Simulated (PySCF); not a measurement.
Excited-state calculation, with input and output: C$_{4}$H$_{12}$AlNSi

C$_{4}$H$_{12}$AlNSi, computed with TDDFT B3LYP/def2-SVPD, vertical, gas phase, core orbitals frozen in the response (PySCF 2.14.0).

The geometry comes from this level: GFN2-xTB. It belongs to a series of runs on one base structure; here: H on Si replaced by allyl.

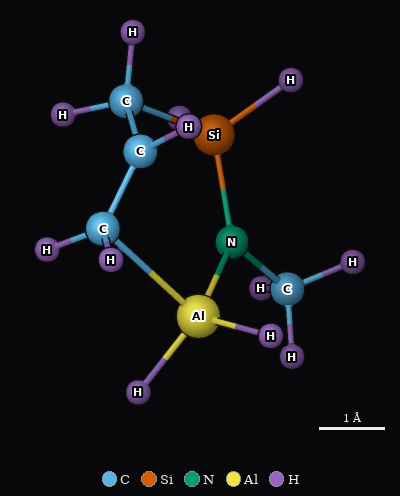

The structure as given in the input (ball-and-stick view, seen at a tilt). Sticks mark near contacts.

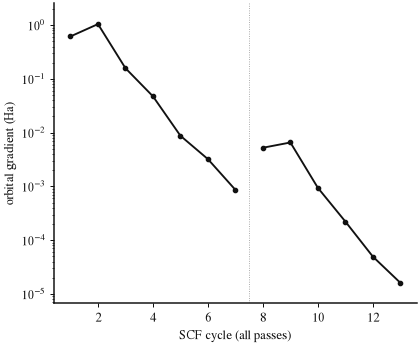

Convergence of the self-consistent field: orbital gradient against the SCF cycle. The dotted line marks the change from a coarse to the final integration grid. The first 7 cycles use a coarse grid, the final grid takes over at cycle 8, and the field converges after 13 cycles in all.

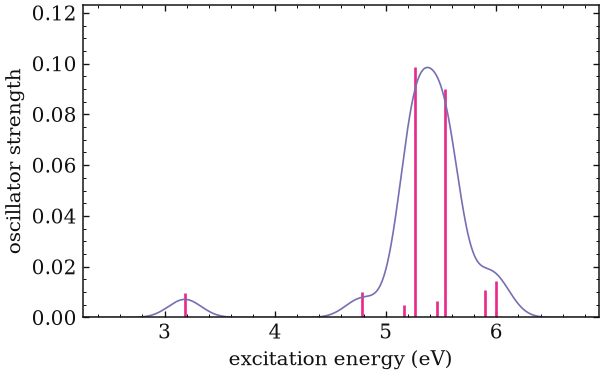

Computed excitations as sticks (degenerate states added up, dark ones marked on the axis), with a Gaussian envelope of 0.35 eV full width at half maximum, scaled to the tallest. Of the 8 states the lowest lies at 3.18 eV (f = 0.010); the strongest line is at 5.27 eV, or 235 nm (f = 0.098).

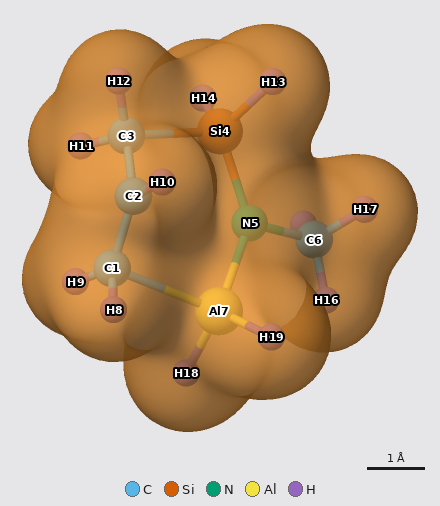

Isosurface of the total electron density at 0.05 e/Å³ (orange), seen at an oblique angle. At this value the surface is in one piece. On the grid the lowest density along these lines, outside the cores, is 2.2 e/Å³ (C–C, 1.35 Å), 1.8 e/Å³ (C–N, 1.46 Å), 0.95 e/Å³ (Si–N, 1.71 Å) and 0.62 e/Å³ (Al–N, 1.85 Å).

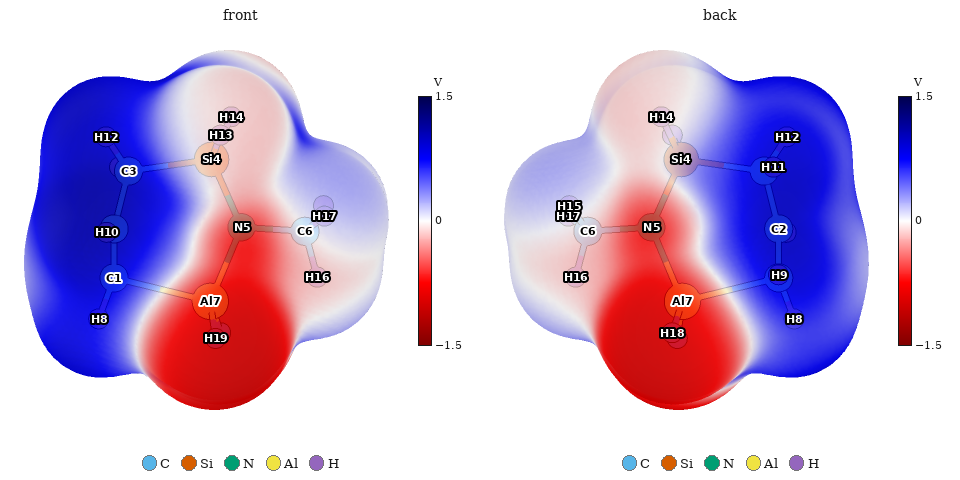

The molecular electrostatic potential painted on the density surface at 0.001 e/bohr³, seen face on and from behind; red is negative and blue positive. A positive charge is drawn to the negative regions and a negative charge to the positive ones. Its dipole moment is 3.32 D.

The input and output of the run follow.

## Input
```
{"job": {"kind": "uv", "xc": "B3LYP", "basis": "def2-SVPD", "nstates": 8, "ntriplets": 3}, "charge": 0, "multiplicity": 1}
C      1.117622     1.511323    -1.228105
C      1.779869     0.544108    -0.556207
C      1.618760    -0.879752    -0.798336
Si     0.230566    -1.520354     0.390270
N     -0.861327    -0.211844     0.524593
C     -2.116545    -0.452135     1.223730
Al    -0.791877     1.560858     0.008621
H      1.353384     2.557027    -1.072057
H      0.614525     1.276959    -2.160613
H      2.411635     0.820892     0.279281
H      1.309063    -1.082954    -1.819473
H      2.521404    -1.438679    -0.575390
H      0.853468    -1.898985     1.669409
H     -0.363119    -2.716550    -0.225646
H     -2.704837    -1.236368     0.742007
H     -2.703042     0.473048     1.217706
H     -1.947970    -0.745107     2.262677
H     -1.831545     1.993089    -1.062690
H     -0.499838     2.549657     1.172760
```

The first line tells a small driver script what to run in PySCF; the rest is the geometry in Å.

Launch command:
```bash
OMP_NUM_THREADS=1 python <driver script> task.json out
```

## Log
```
coarse grid: 16096 points
cycle   1  E = -745.8652660153  dE =  5.101e-01  |g| = 6.169e-01  |ddm| = 6.911e+00
cycle   2  E = -745.6873591209  dE =  1.779e-01  |g| = 1.046e+00  |ddm| = 2.472e+00
cycle   3  E = -745.9530883978  dE = -2.657e-01  |g| = 1.581e-01  |ddm| = 1.646e+00
cycle   4  E = -745.9588551600  dE = -5.767e-03  |g| = 4.742e-02  |ddm| = 2.887e-01
cycle   5  E = -745.9594489727  dE = -5.938e-04  |g| = 8.750e-03  |ddm| = 8.763e-02
cycle   6  E = -745.9594704272  dE = -2.145e-05  |g| = 3.217e-03  |ddm| = 2.506e-02
cycle   7  E = -745.9594729972  dE = -2.570e-06  |g| = 8.623e-04  |ddm| = 5.808e-03
final grid: 144104 points
cycle   8  E = -746.0674163238  dE = -4.444e-05  |g| = 5.240e-03  |ddm| = 1.589e-01
cycle   9  E = -746.0674122561  dE =  4.068e-06  |g| = 6.564e-03  |ddm| = 1.986e-02
cycle  10  E = -746.0674235448  dE = -1.129e-05  |g| = 9.406e-04  |ddm| = 9.681e-03
cycle  11  E = -746.0674237355  dE = -1.907e-07  |g| = 2.220e-04  |ddm| = 1.355e-03
cycle  12  E = -746.0674237465  dE = -1.102e-08  |g| = 4.949e-05  |ddm| = 4.568e-04
cycle  13  E = -746.0674237472  dE = -7.026e-10  |g| = 1.610e-05  |ddm| = 1.406e-04
converged SCF energy = -746.0674237472

Static polarisability (au): isotropic 110.421, principal 91.585 114.373 125.306

Singlet excitations
state   eV       nm        f      main configurations
  1   3.1832    389.5   0.00973   H->L 1.00
  2   4.7851    259.1   0.01017   H-1->L 0.98
  3   5.1639    240.1   0.00485   H->L+1 0.93
  4   5.2688    235.3   0.09848   H-2->L 0.57, H-3->L 0.40
  5   5.4613    227.0   0.00660   H->L+2 0.90
  6   5.5346    224.0   0.08995   H-3->L 0.58, H-2->L 0.37
  7   5.8938    210.4   0.01075   H->L+3 0.75, H->L+4 0.21
  8   6.0011    206.6   0.01452   H->L+4 0.72, H->L+3 0.20

Triplet excitations (Tamm-Dancoff, eV): 3.0321 3.9552 4.5974
```

## Key numbers

| quantity | value |
| --- | --- |
| outcome | converged |
| total energy | −746.067424 hartree |
| HOMO | −6.00 eV |
| LUMO | −1.97 eV |
| dipole moment | 3.32 D |
| mean polarisability | 110.42 a.u. |
| lowest singlet excitation | 3.18 eV |
| hardware | 1 CPU thread, shared host |
| wall time | 92 s |
| peak memory | 0.92 GiB |

Hardware: one thread of Arm Neoverse N1. The machine was shared with other jobs.
